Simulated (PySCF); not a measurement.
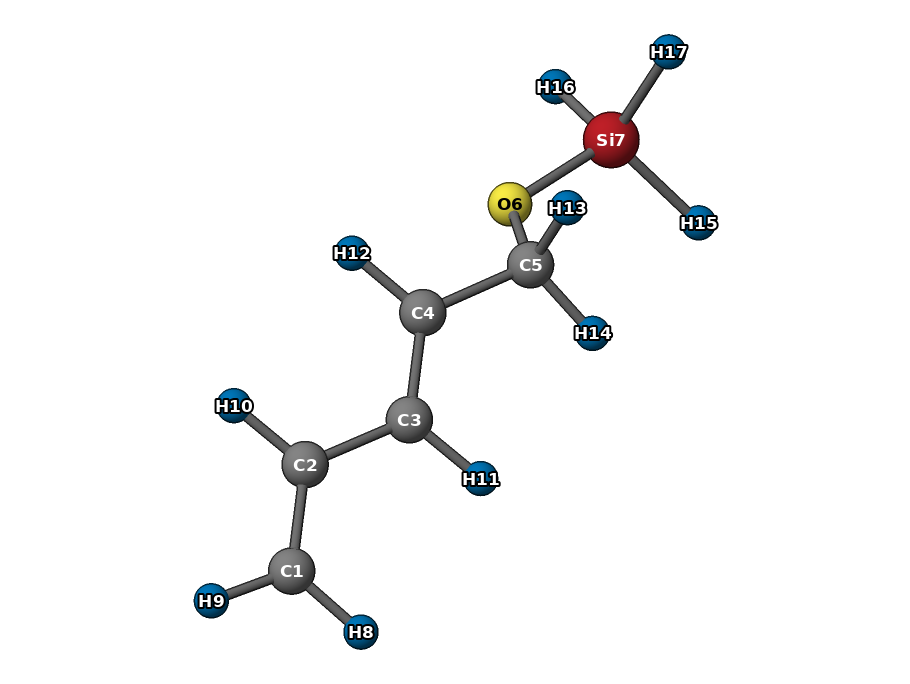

The questions are on ESP-fitted charges. The computed structure is the end point of a PBE0-D3(BJ)/def2-SVP optimisation. No frequency run is at hand to confirm it as a minimum. Method: PBE0/pcSseg-1 in tetrahydrofuran (IEF-PCM) (PySCF 2.14.0).

> Which atom carries the highest charge (most positive or least negative)?

Si7 (0.55 e).

> And the lowest?

C1 (−0.48 e).

Give the ESP-fitted charges atom by atom.

```
atom  value (e)
  C1      −0.48
  C2      −0.09
  C3      −0.14
  C4      −0.31
  C5       0.26
  O6      −0.46
 Si7       0.55
  H8       0.21
  H9       0.20
 H10       0.16
 H11       0.17
 H12       0.18
 H13       0.05
 H14       0.04
 H15      −0.11
 H16      −0.09
 H17      −0.12
```

Time and hardware: the PBE0/pcSseg-1 NMR shielding run behind this (17 atoms in its input) took 18 s of wall time on one thread of Arm Neoverse V2, with a peak memory of 1.1 GiB. The host was shared, so the time is rough.
